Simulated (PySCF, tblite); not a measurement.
# C₅H₈: bond homolysis, part 3 of 4

tblite 0.8.0 and PySCF 2.14.0. Atoms count from 0. Earlier steps stand in the parts before.

## 18. Geometry optimisation with GFN2-xTB

This step treats C₄H₅ radical, labelled `[C]1=CCC1` (the label fixes atoms and charge, not where charge and spin sit).

What the job is given:

```
{"job": {"kind": "relax", "xc": "GFN2-xTB", "basis": "xTB"}, "charge": 0, "multiplicity": 2}
C      0.423100     0.089100    -0.117100
C     -0.441300     1.150900    -0.026000
C     -1.607800     0.291000     0.372300
C     -0.662900    -0.902500     0.224800
H     -0.302200     2.216300    -0.124600
H     -2.473100     0.298400    -0.358300
H     -2.037400     0.467800     1.368000
H     -0.906300    -1.630300    -0.543000
H     -0.482300    -1.483100     1.180100
```

The program printed:

```text
step      E/eV     max force
  0    -297.66678    3.409
  1    -297.82312    2.031
  2    -297.85228    0.584
  3    -297.86389    0.317
  4    -297.87280    0.162
  5    -297.87445    0.145
  6    -297.87624    0.082
  7    -297.87680    0.074
  8    -297.87717    0.041
  9    -297.87735    0.043
 10    -297.87750    0.037
 11    -297.87759    0.023
 12    -297.87764    0.018
 13    -297.87767    0.011
 14    -297.87768    0.008
```

Along the way:

| step | energy from step 0 (eV) | largest force (eV/Å) |
| --- | --- | --- |
| 0 | 0.0000 | 3.4093 |
| 1 | -0.1563 | 2.0315 |
| 2 | -0.1855 | 0.5837 |
| 3 | -0.1971 | 0.3166 |
| 4 | -0.2060 | 0.1624 |
| 5 | -0.2077 | 0.1450 |
| 6 | -0.2095 | 0.0820 |
| 7 | -0.2100 | 0.0741 |
| 8 | -0.2104 | 0.0412 |
| 9 | -0.2106 | 0.0434 |
| 10 | -0.2107 | 0.0366 |
| 11 | -0.2108 | 0.0234 |
| 12 | -0.2109 | 0.0184 |
| 13 | -0.2109 | 0.0112 |
| 14 | -0.2109 | 0.0075 |

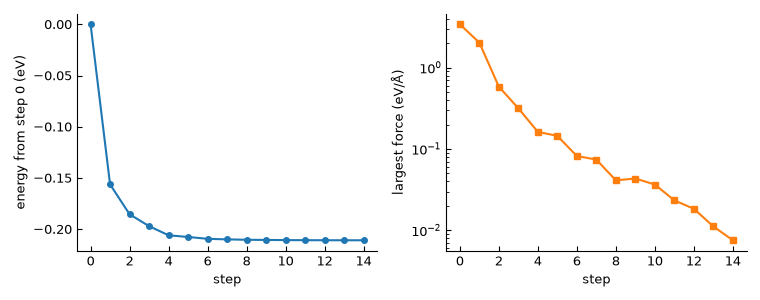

Energy and force, step by step.

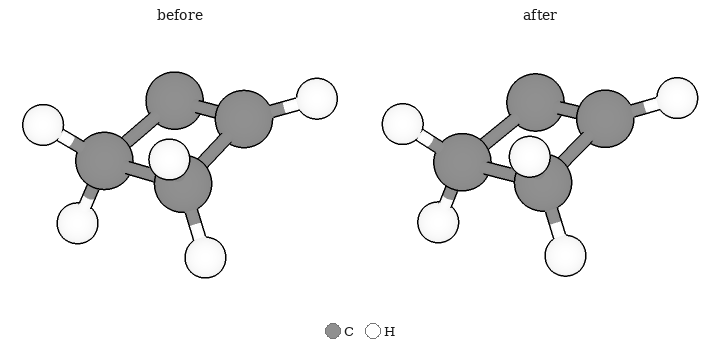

The geometry before (left) and after (right).

Distances of close pairs at the start and the end, largest changes first:

| bond | before (Å) | after (Å) | change (Å) |
| --- | --- | --- | --- |
| C0–C1 | 1.372 | 1.320 | -0.052 |
| C3–H8 | 1.132 | 1.087 | -0.045 |
| C2–H5 | 1.133 | 1.089 | -0.044 |
| C2–C3 | 1.529 | 1.550 | +0.021 |
| C1–C2 | 1.503 | 1.520 | +0.017 |
| C2–H6 | 1.099 | 1.089 | -0.010 |
| C1–H4 | 1.079 | 1.070 | -0.008 |
| C0–C3 | 1.510 | 1.503 | -0.007 |

The end geometry stands in the next job.

## 19. Infrared spectrum with GFN2-xTB

What the job is given:

```
{"job": {"kind": "ir", "xc": "GFN2-xTB", "basis": "xTB"}, "charge": 0, "multiplicity": 2}
C      0.355503     0.103183    -0.105013
C     -0.424446     1.164543    -0.011887
C     -1.610909     0.290789     0.361284
C     -0.671531    -0.936546     0.245249
H     -0.325003     2.223473    -0.133210
H     -2.418524     0.299358    -0.369086
H     -1.991850     0.462835     1.366819
H     -0.913758    -1.636467    -0.550538
H     -0.489686    -1.473686     1.172689
```

The program printed:

```text
mode    cm-1     km/mol
  1     309.2      3.93
  2     724.0     16.77
  3     801.8      6.61
  4     829.0      0.71
  5     924.7      9.66
  6     952.8      1.26
  7     966.7      1.09
  8    1012.9      0.02
  9    1094.6      9.19
 10    1109.9      4.27
 11    1114.1      0.31
 12    1159.4      1.57
 13    1202.7      2.99
 14    1427.5      3.69
 15    1447.8      1.09
 16    1651.6      6.18
 17    2977.2     19.12
 18    2980.9     26.74
 19    3013.8     48.29
 20    3019.7     34.51
 21    3168.0     35.21
ZPE 190.734  H(298)-E 203.159  G(298)-E 122.094 kJ/mol  S 271.89 J/(mol K)
```

Which atoms move in the most intense modes:

| cm⁻¹ | km/mol | atoms |
| --- | --- | --- |
| 724 | 16.8 | H4 47 %, H5 10 %, H6 10 % |
| 925 | 9.7 | H4 36 %, C2 18 %, C0 13 %, C3 13 % |
| 1095 | 9.2 | C2 20 %, C3 17 %, C1 15 %, H5 11 % |
| 2977 | 19.1 | H6 44 %, H5 40 % |
| 2981 | 26.7 | H5 50 %, H6 46 % |
| 3014 | 48.3 | H7 46 %, H8 38 % |
| 3020 | 34.5 | H8 52 %, H7 44 % |
| 3168 | 35.2 | H4 91 % |

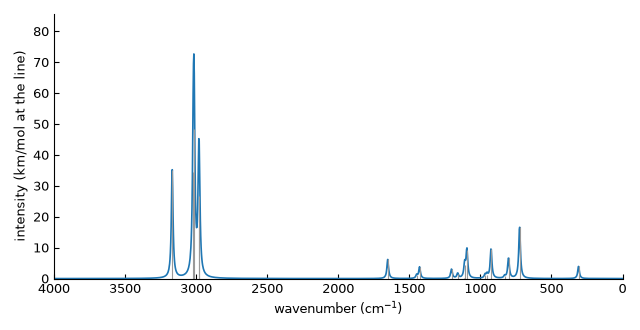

The infrared spectrum from these modes, unscaled. Lines are broadened to a width of 14 cm⁻¹ (Lorentzian).

## 20. Optimising the geometry at PBE0-D3(BJ)/def2-SVP

This step treats C₄H₅ radical, labelled `[C]1=CCC1` (the label fixes atoms and charge, not where charge and spin sit).

The job, as its differences from that of step 19:

```diff
@@ -1,2 +1,2 @@
-{"job": {"kind": "ir", "xc": "GFN2-xTB", "basis": "xTB"}, "charge": 0, "multiplicity": 2}
+{"job": {"xc": "PBE0", "basis": "def2-SVP", "d3": "d3bj", "grid": 1, "kind": "geom"}, "charge": 0, "multiplicity": 2}
 C      0.355503     0.103183    -0.105013
```

The program printed:

```text
step   0  E = -154.99012752  max force = 0.014959
step   1  E = -154.99127520  max force = 0.002838
step   2  E = -154.99128691  max force = 0.000097
optimisation converged
```

Wall time 13 s (1 thread of Arm Neoverse N1, shared host).

Relaxation path:

| step | energy from step 0 (eV) | largest force component (eV/Å) |
| --- | --- | --- |
| 0 | 0.0000 | 0.7692 |
| 1 | -0.0312 | 0.1459 |
| 2 | -0.0315 | 0.0050 |

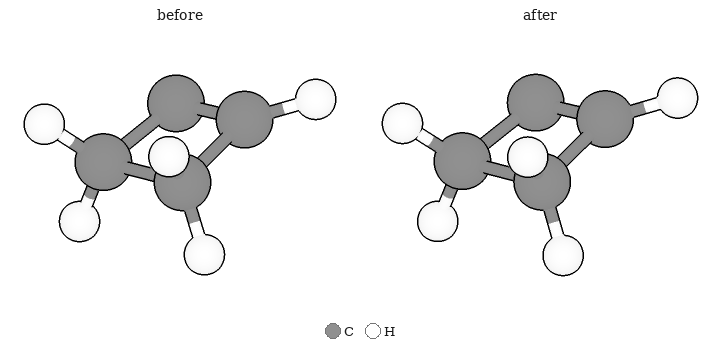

The geometry before (left) and after (right).

Distances of close pairs at the start and the end, largest changes first:

| bond | before (Å) | after (Å) | change (Å) |
| --- | --- | --- | --- |
| C1–H4 | 1.070 | 1.090 | +0.020 |
| C2–H5 | 1.089 | 1.103 | +0.014 |
| C2–H6 | 1.089 | 1.103 | +0.014 |
| C3–H8 | 1.087 | 1.101 | +0.014 |
| C3–H7 | 1.087 | 1.101 | +0.014 |
| C0–C1 | 1.320 | 1.332 | +0.012 |
| C2–C3 | 1.550 | 1.561 | +0.011 |
| C1–C2 | 1.520 | 1.522 | +0.002 |

The final coordinates are the input of the step that follows.

| at the end point | value |
| --- | --- |
| point group (found at 0.08 Å tolerance) | Cs |
| rotational constants (GHz, main isotopes) | 15.102, 12.066, 7.344 |
| dipole moment (D) | 1.38 |
| ⟨S²⟩ | 0.762 |

## 21. Single point (C4H5 radical): M06-2X/def2-TZVP

Geometry: PBE0-D3(BJ)/def2-SVP.

What the job is given:

```
{"job": {"kind": "sp", "xc": "M06-2X", "basis": "def2-TZVP", "grid": 3}, "charge": 0, "multiplicity": 2}
C      0.355200     0.107521    -0.109983
C     -0.427102     1.181660    -0.012181
C     -1.605022     0.294344     0.362850
C     -0.659756    -0.942253     0.240229
H     -0.315075     2.258828    -0.138624
H     -2.435038     0.291196    -0.363378
H     -2.001061     0.451110     1.380157
H     -0.916783    -1.653239    -0.559714
H     -0.482941    -1.493300     1.176483
```

The program printed:

```text
coarse grid: 33080 points
cycle   1  E = -155.2449371763  dE =  6.749e-01  |g| = 1.572e-01  |ddm| = 1.598e+00
cycle   2  E = -155.2595016601  dE = -1.456e-02  |g| = 8.741e-02  |ddm| = 3.118e-01
cycle   3  E = -155.2639860359  dE = -4.484e-03  |g| = 3.592e-02  |ddm| = 1.817e-01
cycle   4  E = -155.2651860951  dE = -1.200e-03  |g| = 1.027e-02  |ddm| = 5.539e-02
cycle   5  E = -155.2654923940  dE = -3.063e-04  |g| = 4.569e-03  |ddm| = 3.579e-02
cycle   6  E = -155.2655579962  dE = -6.560e-05  |g| = 2.055e-03  |ddm| = 1.947e-02
cycle   7  E = -155.2655650456  dE = -7.049e-06  |g| = 1.237e-03  |ddm| = 4.845e-03
final grid: 105512 points
cycle   8  E = -155.2664365128  dE = -8.248e-06  |g| = 1.644e-03  |ddm| = 1.316e-02
cycle   9  E = -155.2664369502  dE = -4.374e-07  |g| = 1.816e-03  |ddm| = 3.010e-03
cycle  10  E = -155.2664386827  dE = -1.732e-06  |g| = 3.674e-04  |ddm| = 1.454e-03
cycle  11  E = -155.2664389408  dE = -2.580e-07  |g| = 2.867e-04  |ddm| = 7.245e-04
cycle  12  E = -155.2664391135  dE = -1.727e-07  |g| = 8.495e-05  |ddm| = 7.157e-04
cycle  13  E = -155.2664391483  dE = -3.485e-08  |g| = 3.076e-05  |ddm| = 4.594e-04
cycle  14  E = -155.2664391500  dE = -1.648e-09  |g| = 1.140e-05  |ddm| = 9.097e-05
converged SCF energy = -155.2664391500
```

Wall time 38 s (1 thread of Arm Neoverse N1, shared host).

## 22. Optimising the geometry with GFN2-xTB

This step treats C₅H₇ radical, labelled `CC1=C[CH]C1` (the label fixes atoms and charge, not where charge and spin sit).

What the job is given:

```
{"job": {"kind": "relax", "xc": "GFN2-xTB", "basis": "xTB"}, "charge": 0, "multiplicity": 2}
C      1.856500    -0.084700    -0.454100
C      0.396200     0.103900    -0.134800
C     -0.413200     1.134600     0.000200
C     -1.627700     0.313200     0.348500
C     -0.663600    -0.921000     0.256800
H      1.951600    -0.712800    -1.353100
H      2.381700    -0.576900     0.358500
H      2.339800     0.896900    -0.635800
H     -0.290000     2.213300    -0.137200
H     -2.047200     0.459300     1.384300
H     -0.924600    -1.643300    -0.554900
H     -0.499700    -1.483000     1.181200
```

The program printed:

```text
step      E/eV     max force
  0    -384.43537    3.486
  1    -384.68901    2.329
  2    -384.81275    1.097
  3    -384.86550    0.891
  4    -384.91492    0.671
  5    -384.95384    0.642
  6    -384.99318    0.621
  7    -385.02716    0.559
  8    -385.06181    0.498
  9    -385.08467    0.419
 10    -385.10278    0.270
 11    -385.11501    0.232
 12    -385.12080    0.187
 13    -385.12293    0.234
 14    -385.12502    0.161
 15    -385.12754    0.144
 16    -385.13348    0.137
 17    -385.13523    0.131
 18    -385.13759    0.132
 19    -385.13999    0.143
 20    -385.14389    0.155
 21    -385.14754    0.157
 22    -385.15042    0.136
 23    -385.15283    0.142
 24    -385.15566    0.146
 25    -385.15830    0.138
 26    -385.15999    0.103
 27    -385.16079    0.067
 28    -385.16124    0.052
 29    -385.16157    0.044
 30    -385.16185    0.052
 31    -385.16214    0.053
 32    -385.16255    0.069
 33    -385.16303    0.066
 34    -385.16337    0.037
 35    -385.16351    0.031
 36    -385.16359    0.030
 37    -385.16371    0.027
 38    -385.16384    0.028
 39    -385.16392    0.016
 40    -385.16394    0.009
```

Step by step: (not every step is listed)

| step | energy from step 0 (eV) | largest force (eV/Å) |
| --- | --- | --- |
| 0 | 0.0000 | 3.4859 |
| 1 | -0.2536 | 2.3286 |
| 2 | -0.3774 | 1.0968 |
| 3 | -0.4301 | 0.8912 |
| 4 | -0.4796 | 0.6706 |
| 5 | -0.5185 | 0.6423 |
| 6 | -0.5578 | 0.6213 |
| 7 | -0.5918 | 0.5590 |
| 8 | -0.6264 | 0.4984 |
| 10 | -0.6674 | 0.2701 |
| 12 | -0.6854 | 0.1866 |
| 14 | -0.6897 | 0.1609 |
| 16 | -0.6981 | 0.1372 |
| 18 | -0.7022 | 0.1320 |
| 20 | -0.7085 | 0.1546 |
| 22 | -0.7151 | 0.1356 |
| 24 | -0.7203 | 0.1460 |
| 26 | -0.7246 | 0.1030 |
| 28 | -0.7259 | 0.0517 |
| 30 | -0.7265 | 0.0517 |
| 32 | -0.7272 | 0.0689 |
| 34 | -0.7280 | 0.0370 |
| 35 | -0.7281 | 0.0310 |
| 36 | -0.7282 | 0.0302 |
| 37 | -0.7283 | 0.0268 |
| 38 | -0.7285 | 0.0277 |
| 39 | -0.7286 | 0.0157 |
| 40 | -0.7286 | 0.0093 |

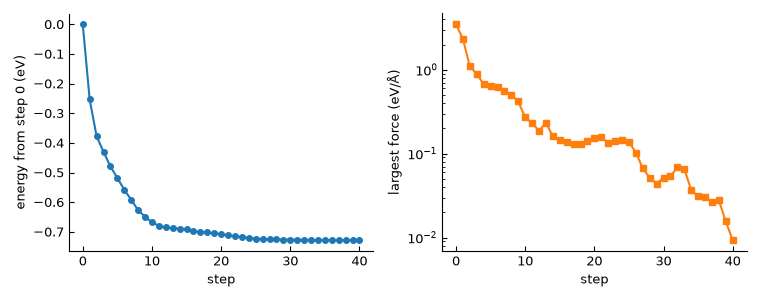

Energy and force, step by step.

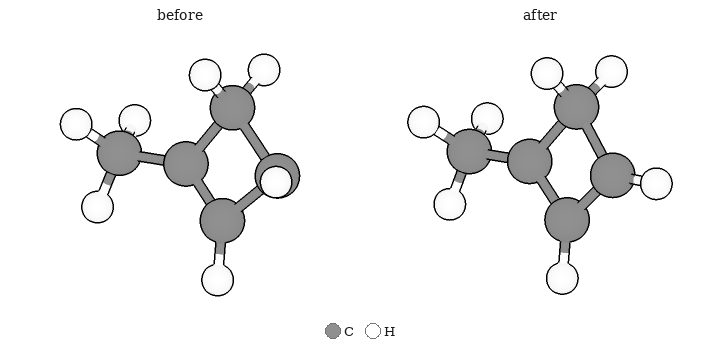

Before and after, at one scale.

Close pairs (by a distance rule), those that changed most:

| bond | before (Å) | after (Å) | change (Å) |
| --- | --- | --- | --- |
| C2–C3 | 1.507 | 1.384 | -0.123 |
| C1–C2 | 1.317 | 1.391 | +0.073 |
| C3–H9 | 1.127 | 1.070 | -0.057 |
| C3–C4 | 1.569 | 1.516 | -0.052 |
| C0–C1 | 1.507 | 1.472 | -0.035 |
| C4–H10 | 1.117 | 1.090 | -0.027 |
| C0–H7 | 1.109 | 1.088 | -0.021 |
| C2–H8 | 1.094 | 1.076 | -0.019 |

The final coordinates are the input of the step that follows.

## 23. Harmonic vibrations with GFN2-xTB

What the job is given:

```
{"job": {"kind": "ir", "xc": "GFN2-xTB", "basis": "xTB"}, "charge": 0, "multiplicity": 2}
C      1.859715    -0.098378    -0.519643
C      0.468409     0.080331    -0.073060
C     -0.398217     1.145043     0.150238
C     -1.447348     0.332757     0.545296
C     -0.607422    -0.913210     0.341932
H      1.900937    -0.729453    -1.410992
H      2.452614    -0.598655     0.250733
H      2.316801     0.862404    -0.747114
H     -0.290291     2.210506     0.049545
H     -2.455312     0.485500     0.870868
H     -0.949244    -1.590392    -0.441263
H     -0.390927    -1.487069     1.243094
```

The program printed:

```text
mode    cm-1     km/mol
  1      86.1      0.42
  2     195.1      1.71
  3     304.8      0.66
  4     396.9      6.62
  5     546.7     17.65
  6     691.6      3.00
  7     825.1      4.99
  8     922.9      1.55
  9     948.1      7.16
 10     967.5      7.46
 11     984.3      4.67
 12    1003.5      0.15
 13    1046.4      1.85
 14    1076.6      4.57
 15    1152.8      2.73
 16    1181.5      9.29
 17    1252.2      5.23
 18    1366.0     13.48
 19    1389.7      2.19
 20    1449.4      5.33
 21    1457.6      4.75
 22    1469.2     10.27
 23    1555.0     22.74
 24    2941.2     22.13
 25    2966.7     44.80
 26    2967.7     33.34
 27    2986.9     57.47
 28    3032.3     25.47
 29    3112.5     57.51
 30    3163.8     34.09
ZPE 259.831  H(298)-E 277.085  G(298)-E 183.979 kJ/mol  S 312.28 J/(mol K)
```

Which atoms move in the most intense modes:

| cm⁻¹ | km/mol | atoms |
| --- | --- | --- |
| 1555 | 22.7 | C1 50 %, C2 21 %, C3 11 % |
| 2941 | 22.1 | H6 55 %, H5 37 % |
| 2967 | 44.8 | H10 51 %, H11 37 % |
| 2968 | 33.3 | H5 55 %, H6 36 % |
| 2987 | 57.5 | H11 53 %, H10 42 % |
| 3032 | 25.5 | H7 93 % |
| 3112 | 57.5 | H8 90 % |
| 3164 | 34.1 | H9 90 % |

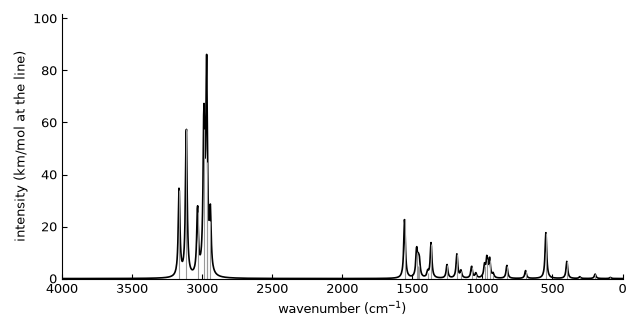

The infrared spectrum from these modes, unscaled. Lines are broadened to a width of 14 cm⁻¹ (Lorentzian).

## 24. Relaxing the molecule at PBE0-D3(BJ)/def2-SVP

This step treats C₅H₇ radical, labelled `CC1=C[CH]C1` (the label fixes atoms and charge, not where charge and spin sit).

The job, as its differences from that of step 23:

```diff
@@ -1,2 +1,2 @@
-{"job": {"kind": "ir", "xc": "GFN2-xTB", "basis": "xTB"}, "charge": 0, "multiplicity": 2}
+{"job": {"xc": "PBE0", "basis": "def2-SVP", "d3": "d3bj", "grid": 1, "kind": "geom"}, "charge": 0, "multiplicity": 2}
 C      1.859715    -0.098378    -0.519643
```

The program printed:

```text
step   0  E = -194.27433395  max force = 0.013879
step   1  E = -194.27576463  max force = 0.002832
step   2  E = -194.27578130  max force = 0.000081
step   3  E = -194.27578136  max force = 0.000037
optimisation converged
```

It took 32 s on 1 thread of Arm Neoverse N1, shared host.

Step by step:

| step | energy from step 0 (eV) | largest force component (eV/Å) |
| --- | --- | --- |
| 0 | 0.0000 | 0.7137 |
| 1 | -0.0389 | 0.1456 |
| 2 | -0.0394 | 0.0042 |
| 3 | -0.0394 | 0.0019 |

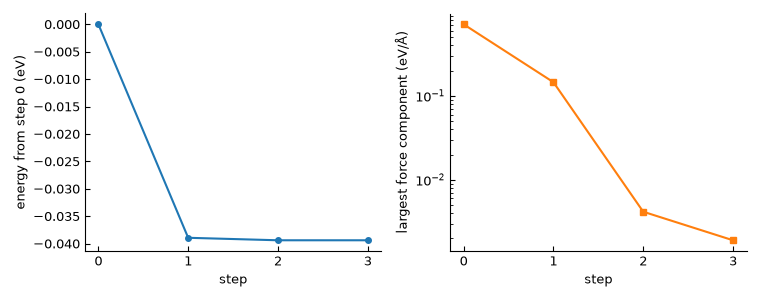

Energy and largest force along the relaxation.

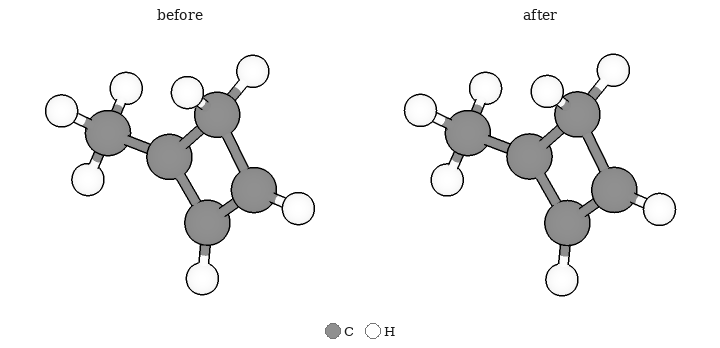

The geometry before (left) and after (right).

Distances of close pairs at the start and the end, largest changes first:

| bond | before (Å) | after (Å) | change (Å) |
| --- | --- | --- | --- |
| C3–H9 | 1.070 | 1.090 | +0.020 |
| C2–H8 | 1.076 | 1.094 | +0.018 |
| C2–C3 | 1.384 | 1.399 | +0.015 |
| C4–H11 | 1.090 | 1.105 | +0.015 |
| C4–H10 | 1.090 | 1.105 | +0.014 |
| C0–H5 | 1.093 | 1.105 | +0.012 |
| C0–H7 | 1.088 | 1.100 | +0.012 |
| C0–H6 | 1.093 | 1.105 | +0.012 |

The end geometry stands in the next job.

| at the end point | value |
| --- | --- |
| point group (found at 0.08 Å tolerance) | Cs |
| rotational constants (GHz, main isotopes) | 12.153, 4.469, 3.408 |
| dipole moment (D) | 0.55 |
| ⟨S²⟩ | 0.789 |

## 25. Single point (C₅H₇ radical, CC1=C[CH]C1): M06-2X/def2-TZVP

Geometry: PBE0-D3(BJ)/def2-SVP.

What the job is given:

```
{"job": {"kind": "sp", "xc": "M06-2X", "basis": "def2-TZVP", "grid": 3}, "charge": 0, "multiplicity": 2}
C      1.861619    -0.095799    -0.524106
C      0.465686     0.074578    -0.072861
C     -0.400449     1.151020     0.151882
C     -1.459511     0.329317     0.553947
C     -0.614797    -0.919550     0.346390
H      1.921495    -0.722257    -1.432269
H      2.477177    -0.601730     0.241577
H      2.330448     0.873349    -0.749134
H     -0.283731     2.233396     0.048567
H     -2.484654     0.496092     0.884873
H     -0.959206    -1.609480    -0.444553
H     -0.393026    -1.508914     1.253974
```

The program printed:

```text
coarse grid: 43208 points
cycle   1  E = -194.5832222809  dE =  8.544e-01  |g| = 1.987e-01  |ddm| = 1.799e+00
cycle   2  E = -194.5987538270  dE = -1.553e-02  |g| = 1.365e-01  |ddm| = 3.612e-01
cycle   3  E = -194.6083633239  dE = -9.609e-03  |g| = 3.191e-02  |ddm| = 1.712e-01
cycle   4  E = -194.6091849230  dE = -8.216e-04  |g| = 1.181e-02  |ddm| = 4.439e-02
cycle   5  E = -194.6093193703  dE = -1.344e-04  |g| = 5.864e-03  |ddm| = 1.551e-02
cycle   6  E = -194.6093881387  dE = -6.877e-05  |g| = 2.663e-03  |ddm| = 1.552e-02
cycle   7  E = -194.6093974540  dE = -9.315e-06  |g| = 1.344e-03  |ddm| = 5.655e-03
final grid: 139248 points
cycle   8  E = -194.6105470150  dE = -7.514e-06  |g| = 1.674e-03  |ddm| = 1.978e-02
cycle   9  E = -194.6105468561  dE =  1.589e-07  |g| = 1.927e-03  |ddm| = 3.960e-03
cycle  10  E = -194.6105487389  dE = -1.883e-06  |g| = 2.470e-04  |ddm| = 1.377e-03
cycle  11  E = -194.6105488338  dE = -9.483e-08  |g| = 1.666e-04  |ddm| = 7.148e-04
cycle  12  E = -194.6105488825  dE = -4.870e-08  |g| = 5.707e-05  |ddm| = 4.694e-04
cycle  13  E = -194.6105488960  dE = -1.359e-08  |g| = 2.441e-05  |ddm| = 2.690e-04
cycle  14  E = -194.6105488975  dE = -1.470e-09  |g| = 1.248e-05  |ddm| = 7.214e-05
converged SCF energy = -194.6105488975
```

It took 71 s on 1 thread of Arm Neoverse N1, shared host; peak memory 0.79 GiB.

(Continued in part 4 of 4.)
